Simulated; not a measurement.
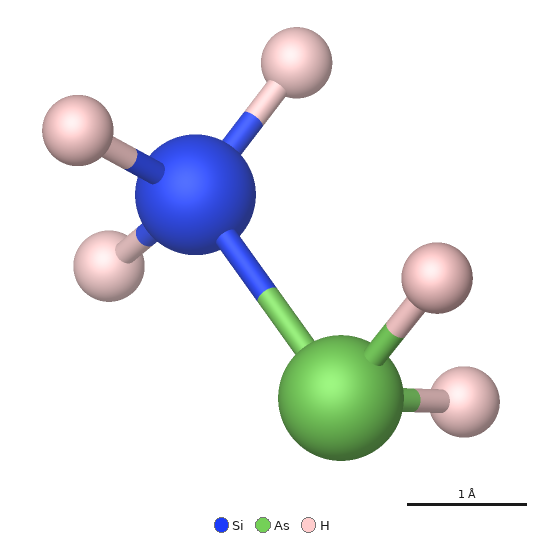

Starting geometry of the run.

Input:

```yaml
crystal:
  periodic: [false, false, false]
  atoms:
    - {symbol: Si, position_ang: [-0.580573, -0.487955, -0.413969]}
    - {symbol: As, position_ang: [0.948529, 0.233906, 1.239525]}
    - {symbol: H, position_ang: [-1.924213, -0.597391, 0.211462]}
    - {symbol: H, position_ang: [-0.158410, -1.833717, -0.882163]}
    - {symbol: H, position_ang: [-0.662159, 0.428001, -1.580857]}
    - {symbol: H, position_ang: [0.419087, 1.660609, 1.183063]}
    - {symbol: H, position_ang: [2.018941, 0.528648, 0.197240]}
basis:
  gaussian: {orbitals: "6-31G*"}
hamiltonian: {xc: {name: BLYP}, dispersion: d3bjatm}
md: {timestep: 1 fs, n_steps: 50, ensemble: nve, temperature: 300, initial_velocities: maxwell_boltzmann, seed: 900}
```

It was started with:

```sh
dft run in.yaml --threads 4 --pin off --events-out ev --progress --plain --max-ram 10444MiB
```

Result (its end):

```
mean field -68792.72274813 eV, -2528.0859316115 hartree, gradient 1.2e-5 eV, S^2 0.000000; 0 other end points of the search recorded, 0 dependent functions left out
the calculation of the forces begins
reference -68792.72305952 eV, -2528.0859430549 hartree; 26, 26 occupied and 38, 38 virtual orbitals, 805 factors
805 factors; their error is unknown
mean field -68792.72274813 eV, -2528.0859316115 hartree, gradient 1.2e-5 eV, S^2 0.000000; 1 other end points of the search recorded, 0 dependent functions left out
the calculation of the forces begins
reference -68792.72305952 eV, -2528.0859430549 hartree; 26, 26 occupied and 38, 38 virtual orbitals, 805 factors
md step    50: t =    50.00 fs  T =   201.7 K  F+E_penalty+E_count = -68793.01351223 eV  E_kin = 0.130328 eV  conserved = -68792.88318446 eV  (43 SCF iters, 3 dispersion substeps)
Total energy: -68793.01382363 eV, -2528.0966284387 hartree
Atom 0 at    -0.638122    -0.511805    -0.471447 Å, force     0.141818    -0.131986     0.183225 eV/Å
Atom 1 at     0.967432     0.246147     1.264571 Å, force    -0.167438    -0.066522    -0.504972 eV/Å
Atom 2 at    -1.985241    -0.793272     0.228955 Å, force     0.588045     0.150198    -0.486800 eV/Å
Atom 3 at    -0.038529    -1.812650    -1.022762 Å, force    -0.333209     0.434225     0.265345 eV/Å
Atom 4 at    -0.776271     0.437693    -1.660098 Å, force    -0.098342    -0.256081     0.453535 eV/Å
Atom 5 at     0.615259     1.766267     1.160596 Å, force     0.027380    -0.233113    -0.124128 eV/Å
Atom 6 at     2.076436     0.342831     0.161937 Å, force    -0.158254     0.103280     0.213795 eV/Å
Dipole moment:    -0.031285     0.065602    -0.080178 e Å
```

The run converged.

Run time: the run behind this (7 atoms in its input) needed 25 s of wall time on 4 threads of Arm Neoverse V1. The host was shared, and the program was a development build.
